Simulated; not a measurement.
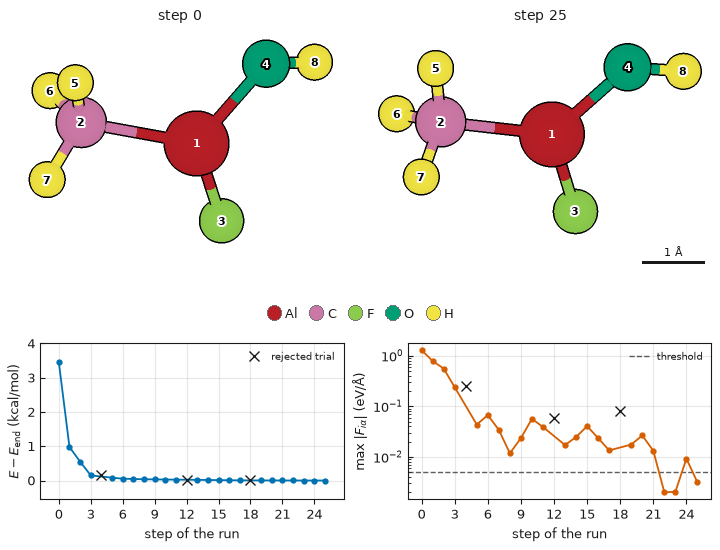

First and last geometry of a relaxation of CH4AlFO, with the history of the run. Style: ball-and-stick. Shown at a tilt.

It is one of the separated products of a reaction.

These are results of an electronic-structure code, RKS PBE0-D4/def2-TZVP, not measurements. Settings: force threshold 0.005 eV/Å; at most 200 steps.

> What do the curves and the structures tell?

It converged. H6 moves most after the best rigid fit: 0.43 Å. Largest moves by element: H 0.43 Å, Al 0.30 Å, F 0.30 Å, O 0.10 Å, C 0.02 Å. Some distances before and after: Al1–O4 1.712 → 1.689 Å, Al1–F3 1.672 → 1.654 Å, Al1–C2 1.940 → 1.929 Å. Bond angles that change, for instance: F3–Al1–O4 115.8° → 118.3°, C2–Al1–O4 119.1° → 121.2°, Al1–O4–H8 121.6° → 123.7°. Among other motions, groups turn about Al1–C2 by about 30°. After 22 accepted moves (25 points after the start) the energy has fallen by 3.46 kcal/mol. The largest force component goes from 1.3 to 0.0031 eV/Å. The line search rejected the trial steps at points 4, 12, 18 of the run, counted from 0. The forces were under the threshold at step 22 (counted from 0), but the run went on from there. The run took 13 s on 8 threads of Intel Xeon 6975P-C, on a shared host.
